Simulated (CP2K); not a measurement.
# C4H8S (SMILES C/C=C/SC): a chain of runs, part 2 of 3

CP2K 2026.2.

## (3) A geometry optimisation at PM3 (held atoms (13, 5), held value 1.0324 angstrom, restraint k 0.5 a.u.) (run 2)

Input file job.inp:

```
&FORCE_EVAL
    METHOD Quickstep
    &DFT
        ! Quickstep
        &QS
            METHOD PM3
            EPS_DEFAULT 1.0E-10
            &SE
                &COULOMB
                    CUTOFF [angstrom] 50
                    RC_RANGE [angstrom] 0
                &END COULOMB
                &EXCHANGE
                    CUTOFF [angstrom] 50
                    RC_RANGE [angstrom] 0
                &END EXCHANGE
            &END SE
        &END QS
        &POISSON
            PERIODIC NONE
            POISSON_SOLVER ANALYTIC
        &END POISSON
        ! self-consistent field
        &SCF
            SCF_GUESS ATOMIC
            EPS_SCF 1.0E-07
            MAX_SCF 150
            &DIAGONALIZATION
                ALGORITHM STANDARD
            &END DIAGONALIZATION
            &MIXING
                METHOD DIRECT_P_MIXING
                ALPHA 0.4
            &END MIXING
        &END SCF
        ! extra output
        &PRINT
            &MOMENTS
                PERIODIC F
                REFERENCE COM
                MAX_MOMENT 1
            &END MOMENTS
            &MULLIKEN OFF
            &END MULLIKEN
            &HIRSHFELD OFF
            &END HIRSHFELD
        &END PRINT
    &END DFT
    &SUBSYS
        &CELL
            ABC 13.6 12.5 11.8
            PERIODIC NONE
        &END CELL
        &COORD
            UNIT bohr
            C     -3.3574424     2.2694156     2.2989558
            C     -1.9814194     1.6636072    -0.0858030
            C     -0.0713031     0.0510283    -0.2217310
            S      1.5246084    -0.6824878    -3.0467204
            C      4.0714112    -2.6087990    -1.7739521
            H     -2.6164052     1.1823128     3.8773495
            H     -3.1783908     4.2752843     2.7307960
            H     -5.3631788     1.8541105     2.0871931
            H     -2.6197122     2.6225109    -1.7731206
            H      0.6327332    -0.9517549     1.4088192
            H      5.2017508    -3.2233758    -3.3707895
            H      3.2850016    -4.2390469    -0.8037667
            H      5.1591980    -1.5344765    -0.5620234
        &END COORD
        &TOPOLOGY
            &CENTER_COORDINATES
            &END CENTER_COORDINATES
        &END TOPOLOGY
        &COLVAR
            &DISTANCE
                ATOMS 13 5
            &END DISTANCE
        &END COLVAR
    &END SUBSYS
&END FORCE_EVAL
&MOTION
    &GEO_OPT
        OPTIMIZER BFGS
        MAX_ITER 100
        MAX_FORCE 0.001
        RMS_FORCE 6.7E-04
    &END GEO_OPT
    &CONSTRAINT
        &COLLECTIVE
            COLVAR 1
            INTERMOLECULAR T
            TARGET [angstrom] 1.0324
            &RESTRAINT
                K 0.5
            &END RESTRAINT
        &END COLLECTIVE
    &END CONSTRAINT
    &PRINT
        &TRAJECTORY
            &EACH
                GEO_OPT 1
            &END EACH
        &END TRAJECTORY
        &FORCES ON
            &EACH
                GEO_OPT 1
            &END EACH
        &END FORCES
        &RESTART OFF
        &END RESTART
        &RESTART_HISTORY OFF
        &END RESTART_HISTORY
    &END PRINT
&END MOTION
&GLOBAL
    PROJECT_NAME job
    RUN_TYPE GEO_OPT
    PRINT_LEVEL LOW
&END GLOBAL
```

Launch:

```console
OMP_NUM_THREADS=1 cp2k.psmp job.inp > job.out
```

What it wrote, shortened:

```text
[...]
 GLOBAL| Run type                                                        GEO_OPT
[...]
                             - Atoms:                                         13
[...]
                             - Spherical basis functions:                     28
[...]
 Number of electrons:                                                         30
[...]
  *** SCF run converged in    18 steps ***
[...]
 ENERGY| Total FORCE_EVAL ( QS ) energy [hartree]            -28.785802439196299
[...]
  *** SCF run converged in     8 steps ***
  Core-core repulsion energy [eV]:                           2060.40356609694800
  Core Hamiltonian energy [eV]:                             -1163.50742768352552
  Two-electron integral energy [eV]:                        -3360.58551900501470
  Electronic energy [eV]:                                   -2843.80018718603287
  Total energy [eV]:                                         -783.39662108908465
  Atomic reference energy [eV]:                               783.55616757929602
  Heat of formation [kcal/mol]:                                 3.67922976043582
[...]
 ENERGY| Total FORCE_EVAL ( QS ) energy [hartree]            -28.788749681117192
[...]
```

Wall time 1.5 s (1 thread of Intel Xeon Platinum 8375C at 2.90GHz (Ice Lake), shared host); peak memory 0.19 GiB.

Steps, from the record of the run:

```
step  energy from the first frame kept (eV)
   1                                 0.0000
   2                                -0.0646
   3                                -0.0681
   4                                -0.0712
   5                                -0.0729
   6                                -0.0738
   7                                -0.0743
   8                                -0.0747
   9                                -0.0753
  10                                -0.0757
  11                                -0.0762
  12                                -0.0765
  13                                -0.0766
  14                                -0.0766
  15                                -0.0767
  16                                -0.0767
```

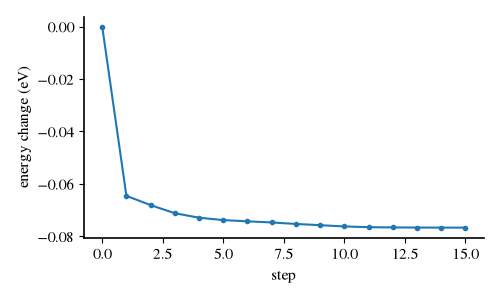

Energy along the run.

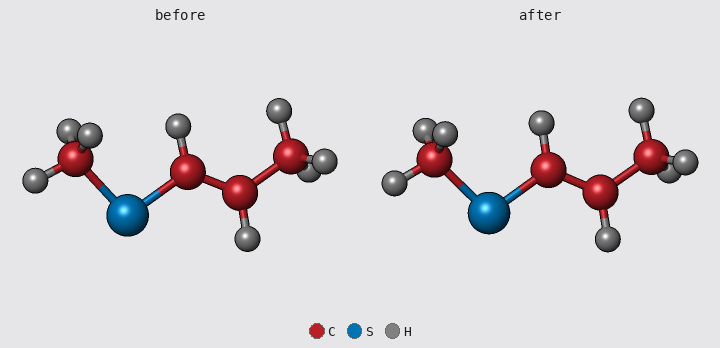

Before and after, at one scale.

After the run. Bond lengths: C1–C2 1.479 Å, C2–C3 1.335 Å, C3–S4 1.746 Å, S4–C5 1.808 Å, C1–H6 1.098 Å, C1–H7 1.099 Å, C1–H8 1.098 Å, C2–H9 1.098 Å, C3–H10 1.097 Å, C5–H11 1.099 Å, C5–H12 1.098 Å, C5–H13 1.050 Å. Some angles: C1–C2–C3 122.9°, C2–C3–S4 122.1°, C3–S4–C5 102.1°, C1–C2–H9 116.1°, C3–C2–H9 121.0°, C2–C1–H6 113.2°, C2–C1–H7 110.2°, C2–C1–H8 110.4°, C2–C3–H10 120.6°, S4–C3–H10 117.4°.

## (4) A geometry optimisation at PM3 (held atoms (13, 5), held value 1.0867 angstrom, restraint k 0.5 a.u.) (run 3)

Input file qs.inp:

```
&GLOBAL
   PROJECT_NAME qs
   RUN_TYPE GEO_OPT
   PRINT_LEVEL LOW
&END GLOBAL

&FORCE_EVAL
   METHOD Quickstep
   &DFT
      &QS
         METHOD PM3
         EPS_DEFAULT 1.0E-10
         &SE
            &COULOMB
               CUTOFF [angstrom] 50
               RC_RANGE [angstrom] 0
            &END COULOMB
            &EXCHANGE
               CUTOFF [angstrom] 50
               RC_RANGE [angstrom] 0
            &END EXCHANGE
         &END SE
      &END QS
      &POISSON
         PERIODIC NONE
         POISSON_SOLVER ANALYTIC
      &END POISSON
      &SCF
         SCF_GUESS ATOMIC
         EPS_SCF 1.0E-07
         MAX_SCF 150
         &DIAGONALIZATION
            ALGORITHM STANDARD
         &END DIAGONALIZATION
         &MIXING
            METHOD DIRECT_P_MIXING
            ALPHA 0.4
         &END MIXING
      &END SCF
      &PRINT
         &MOMENTS
            PERIODIC F
            REFERENCE COM
            MAX_MOMENT 1
         &END MOMENTS
         &MULLIKEN OFF
         &END MULLIKEN
         &HIRSHFELD OFF
         &END HIRSHFELD
      &END PRINT
   &END DFT
   &SUBSYS
      &CELL
         ABC 13.6 12.5 11.8
         PERIODIC NONE
      &END CELL
      &COORD
         UNIT bohr
         C     -3.4146557     2.2129109     2.2352134
         C     -2.0386328     1.6071025    -0.1495454
         C     -0.1285165    -0.0054764    -0.2854734
         S      1.4673950    -0.7389925    -3.1104627
         C      4.0141978    -2.6653037    -1.8376944
         H     -2.6736185     1.1258081     3.8136072
         H     -3.2356042     4.2187796     2.6670536
         H     -5.4203922     1.7976058     2.0234507
         H     -2.6769256     2.5660062    -1.8368629
         H      0.5755199    -1.0082596     1.3450768
         H      5.1445375    -3.2798805    -3.4345319
         H      3.2277883    -4.2955516    -0.8675090
         H      5.1591980    -1.5344765    -0.5620234
      &END COORD
      &TOPOLOGY
         &CENTER_COORDINATES
         &END CENTER_COORDINATES
      &END TOPOLOGY
      &COLVAR
         &DISTANCE
            ATOMS 13 5
         &END DISTANCE
      &END COLVAR
   &END SUBSYS
&END FORCE_EVAL

&MOTION
   &GEO_OPT
      OPTIMIZER BFGS
      MAX_ITER 100
      MAX_FORCE 0.001
      RMS_FORCE 6.7E-04
   &END GEO_OPT
   &CONSTRAINT
      &COLLECTIVE
         COLVAR 1
         INTERMOLECULAR T
         TARGET [angstrom] 1.0867
         &RESTRAINT
            K 0.5
         &END RESTRAINT
      &END COLLECTIVE
   &END CONSTRAINT
   &PRINT
      &TRAJECTORY
         &EACH
            GEO_OPT 1
         &END EACH
      &END TRAJECTORY
      &FORCES ON
         &EACH
            GEO_OPT 1
         &END EACH
      &END FORCES
      &RESTART OFF
      &END RESTART
      &RESTART_HISTORY OFF
      &END RESTART_HISTORY
   &END PRINT
&END MOTION
```

Launch:

```console
OMP_NUM_THREADS=1 cp2k.psmp -i qs.inp > qs.out 2>&1
```

What it wrote, shortened:

```text
[...]
 GLOBAL| Run type                                                        GEO_OPT
[...]
                             - Atoms:                                         13
[...]
                             - Spherical basis functions:                     28
[...]
 Number of electrons:                                                         30
[...]
  *** SCF run converged in    18 steps ***
[...]
 ENERGY| Total FORCE_EVAL ( QS ) energy [hartree]            -28.788402296434803
[...]
  *** SCF run converged in     8 steps ***
  Core-core repulsion energy [eV]:                           2059.27699622557748
  Core Hamiltonian energy [eV]:                             -1163.34411253663939
  Two-electron integral energy [eV]:                        -3358.73221362434060
  Electronic energy [eV]:                                   -2842.71021934880946
  Total energy [eV]:                                         -783.43322312323232
  Atomic reference energy [eV]:                               783.55616757929602
  Heat of formation [kcal/mol]:                                 2.83516673435402
[...]
 ENERGY| Total FORCE_EVAL ( QS ) energy [hartree]            -28.790633078575304
[...]
```

It took 1.5 s on 1 thread of Intel Xeon Platinum 8375C at 2.90GHz (Ice Lake), shared host; peak memory 0.18 GiB.

Steps, from the record of the run:

```
step  energy from the first frame kept (eV)
   1                                 0.0000
   2                                -0.0095
   3                                -0.0132
   4                                -0.0158
   5                                -0.0176
   6                                -0.0187
   7                                -0.0192
   8                                -0.0197
   9                                -0.0201
  10                                -0.0206
  11                                -0.0210
  12                                -0.0214
  13                                -0.0215
  14                                -0.0215
  15                                -0.0215
  16                                -0.0215
  17                                -0.0215
```

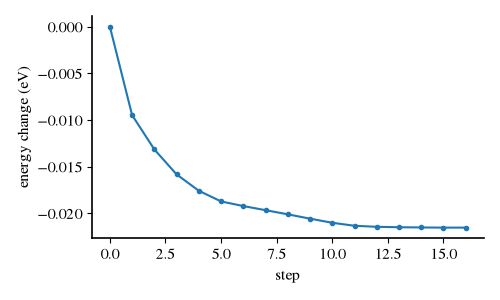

Energy along the run.

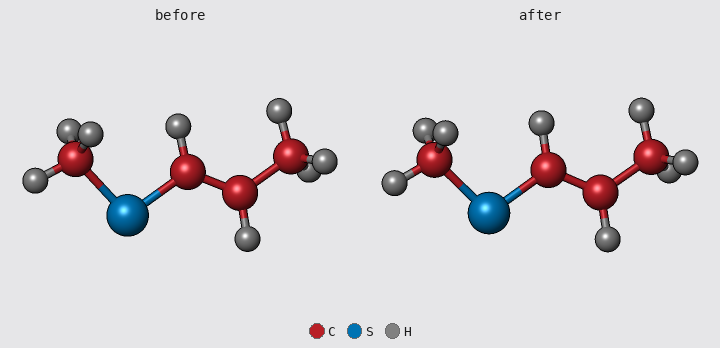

Before and after, at one scale.

After the run. Bond lengths: C1–C2 1.479 Å, C2–C3 1.335 Å, C3–S4 1.746 Å, S4–C5 1.804 Å, C1–H6 1.098 Å, C1–H7 1.099 Å, C1–H8 1.098 Å, C2–H9 1.098 Å, C3–H10 1.097 Å, C5–H11 1.097 Å, C5–H12 1.096 Å, C5–H13 1.089 Å. Some angles: C1–C2–C3 122.9°, C2–C3–S4 122.0°, C3–S4–C5 102.1°, C1–C2–H9 116.2°, C3–C2–H9 120.9°, C2–C1–H6 113.2°, C2–C1–H7 110.3°, C2–C1–H8 110.4°, C2–C3–H10 120.6°, S4–C3–H10 117.4°.

## (5) A structure relaxation at PM3 (held atoms (13, 5), held value 1.1411 angstrom, restraint k 0.5 a.u.) (run 4)

Input file run.inp:

```
&GLOBAL
    PROJECT run
    RUN_TYPE GEO_OPT
    PRINT_LEVEL LOW
&END

&MOTION
    &GEO_OPT
        OPTIMIZER BFGS
        MAX_ITER 100
        MAX_FORCE 0.001
        RMS_FORCE 6.7E-04
    &END
    &CONSTRAINT
        &COLLECTIVE
            COLVAR 1
            INTERMOLECULAR T
            TARGET [angstrom] 1.1411
            &RESTRAINT
                K 0.5
            &END
        &END
    &END
    &PRINT
        &TRAJECTORY
            &EACH
                GEO_OPT 1
            &END
        &END
        &FORCES ON
            &EACH
                GEO_OPT 1
            &END
        &END
        &RESTART OFF
        &END
        &RESTART_HISTORY OFF
        &END
    &END
&END

&FORCE_EVAL
    METHOD QS
    &DFT
        &QS
            METHOD PM3
            EPS_DEFAULT 1.0E-10
            &SE
                &COULOMB
                    CUTOFF [angstrom] 50
                    RC_RANGE [angstrom] 0
                &END
                &EXCHANGE
                    CUTOFF [angstrom] 50
                    RC_RANGE [angstrom] 0
                &END
            &END
        &END
        &POISSON
            PERIODIC NONE
            POISSON_SOLVER ANALYTIC
        &END
        &SCF
            SCF_GUESS ATOMIC
            EPS_SCF 1.0E-07
            MAX_SCF 150
            &DIAGONALIZATION
                ALGORITHM STANDARD
            &END
            &MIXING
                METHOD DIRECT_P_MIXING
                ALPHA 0.4
            &END
        &END
        &PRINT
            &MOMENTS
                PERIODIC F
                REFERENCE COM
                MAX_MOMENT 1
            &END
            &MULLIKEN OFF
            &END
            &HIRSHFELD OFF
            &END
        &END
    &END
    &SUBSYS
        &CELL
            ABC 13.6 12.5 11.8
            PERIODIC NONE
        &END
        &COORD
            UNIT bohr
            C     -3.4719730     2.1563022     2.1713539
            C     -2.0959500     1.5504938    -0.2134049
            C     -0.1858338    -0.0620851    -0.3493329
            S      1.4100777    -0.7956012    -3.1743223
            C      3.9568805    -2.7219124    -1.9015539
            H     -2.7309358     1.0691995     3.7497476
            H     -3.2929215     4.1621709     2.6031941
            H     -5.4777094     1.7409971     1.9595912
            H     -2.7342428     2.5093976    -1.9007224
            H      0.5182026    -1.0648682     1.2812173
            H      5.0872202    -3.3364891    -3.4983914
            H      3.1704710    -4.3521602    -0.9313685
            H      5.1591980    -1.5344765    -0.5620234
        &END
        &TOPOLOGY
            &CENTER_COORDINATES
            &END
        &END
        &COLVAR
            &DISTANCE
                ATOMS 13 5
            &END
        &END
    &END
&END
```

Launch:

```console
OMP_NUM_THREADS=1 cp2k.psmp run.inp > run.out
```

What it wrote, shortened:

```text
[...]
 GLOBAL| Run type                                                        GEO_OPT
[...]
                             - Atoms:                                         13
[...]
                             - Spherical basis functions:                     28
[...]
 Number of electrons:                                                         30
[...]
  *** SCF run converged in    18 steps ***
[...]
 ENERGY| Total FORCE_EVAL ( QS ) energy [hartree]            -28.787140532298530
[...]
  *** SCF run converged in     8 steps ***
  Core-core repulsion energy [eV]:                           2058.00220908970823
  Core Hamiltonian energy [eV]:                             -1163.12823603833317
  Two-electron integral energy [eV]:                        -3356.57807339201554
  Electronic energy [eV]:                                   -2841.41727273434117
  Total energy [eV]:                                         -783.41506364463260
  Atomic reference energy [eV]:                               783.55616757929602
  Heat of formation [kcal/mol]:                                 3.25393429238341
[...]
 ENERGY| Total FORCE_EVAL ( QS ) energy [hartree]            -28.789768223086487
[...]
```

Run time: 1.7 s. Hardware: 1 thread of Intel Xeon Platinum 8375C at 2.90GHz (Ice Lake), shared host; peak memory 0.18 GiB.

Step by step:

```
step  energy from the first frame kept (eV)
   1                                 0.0000
   2                                -0.0227
   3                                -0.0346
   4                                -0.0379
   5                                -0.0394
   6                                -0.0411
   7                                -0.0417
   8                                -0.0421
   9                                -0.0425
  10                                -0.0430
  11                                -0.0434
  12                                -0.0438
  13                                -0.0439
  14                                -0.0440
  15                                -0.0440
  16                                -0.0440
```

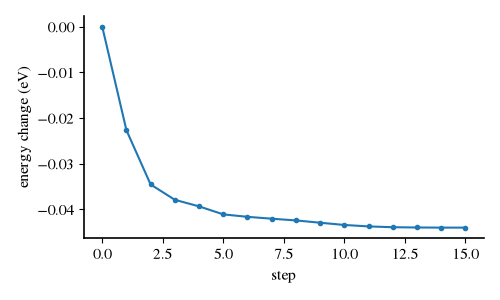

Energy along the run.

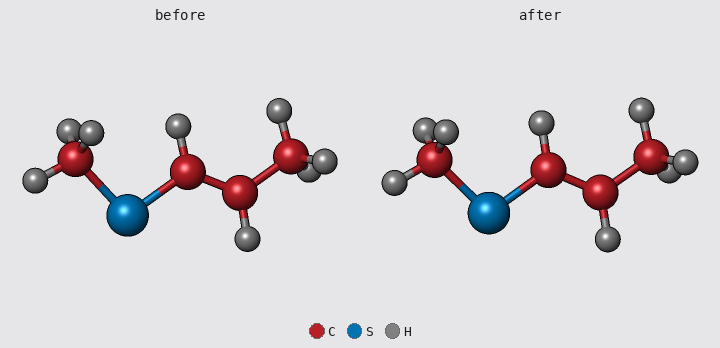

Before and after, at one scale.

After the run. Bond lengths: C1–C2 1.479 Å, C2–C3 1.335 Å, C3–S4 1.747 Å, S4–C5 1.801 Å, C1–H6 1.098 Å, C1–H7 1.099 Å, C1–H8 1.098 Å, C2–H9 1.098 Å, C3–H10 1.097 Å, C5–H11 1.096 Å, C5–H12 1.094 Å, C5–H13 1.130 Å. Some angles: C1–C2–C3 122.9°, C2–C3–S4 122.1°, C3–S4–C5 102.1°, C1–C2–H9 116.1°, C3–C2–H9 121.0°, C2–C1–H6 113.2°, C2–C1–H7 110.2°, C2–C1–H8 110.4°, C2–C3–H10 120.6°, S4–C3–H10 117.3°.

[end of part 2 of 3]
